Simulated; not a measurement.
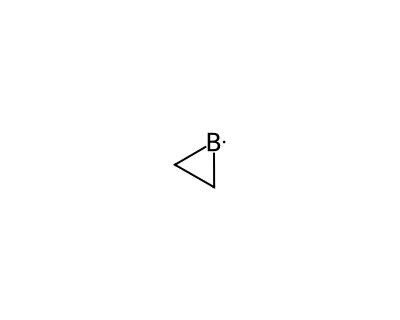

Structural formula above. The species is neutral and a spin doublet. The computed structure is the end point of a PBE0-D4/def2-TZVP optimisation. No frequency run is at hand to confirm it as a minimum.

What does the molecule look like in three dimensions?

It has 7 atoms: 2 carbon, 4 hydrogen and 1 boron (C2H4B). SMILES: `[B]1CC1`. Independent rings (smallest set): 1 of 3 members. This geometry has C2v symmetry. It is an open-shell species.

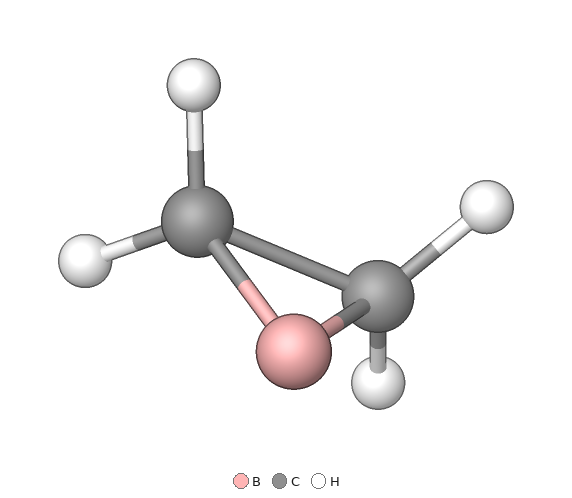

Time and hardware: the PBE0-D4/def2-TZVP relaxation behind this (7 atoms in its input) took 11 s of wall time on 2 threads of Arm Neoverse V2. The host was shared with other jobs. The program was a development build.
